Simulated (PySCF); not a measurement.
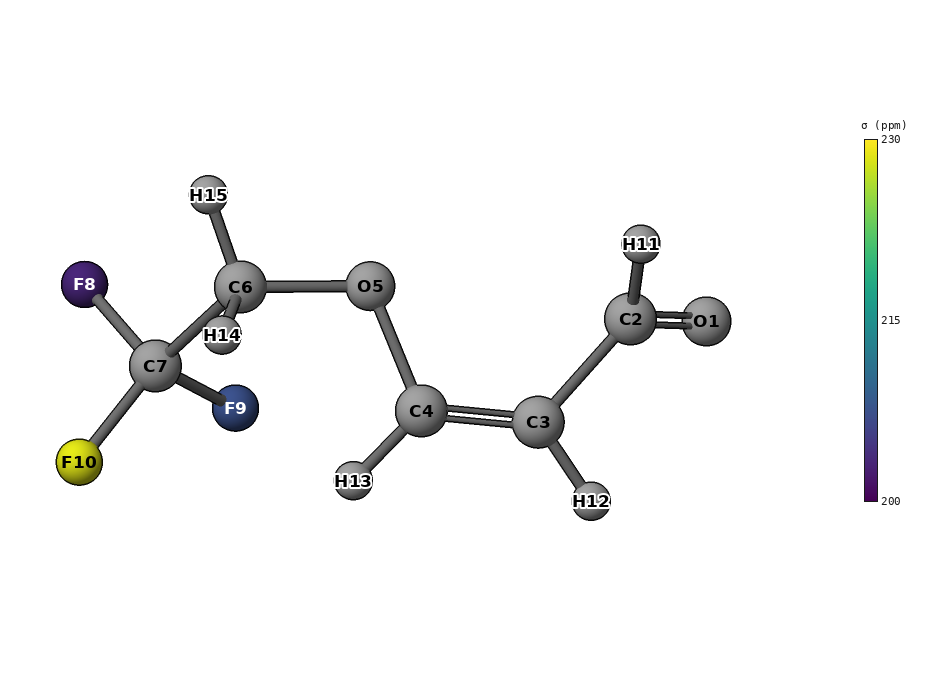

Atoms are coloured by their isotropic NMR shieldings (F only, the others grey). Geometry: a frame of a GFN2-xTB molecular-dynamics simulation, not a minimum. Properties computed with GIAO PBE0/pcSseg-1 NMR shielding, non-relativistic, gas phase (PySCF 2.14.0).

Give the isotropic NMR shieldings of the F atoms atom by atom.

| atom | σ (ppm) |
| --- | --- |
| F8 | 203.2 |
| F9 | 207.5 |
| F10 | 228.5 |

The PBE0/pcSseg-1 NMR shielding run behind this (15 atoms in its input) needed 76 s (wall time) on one thread (processor not recorded).
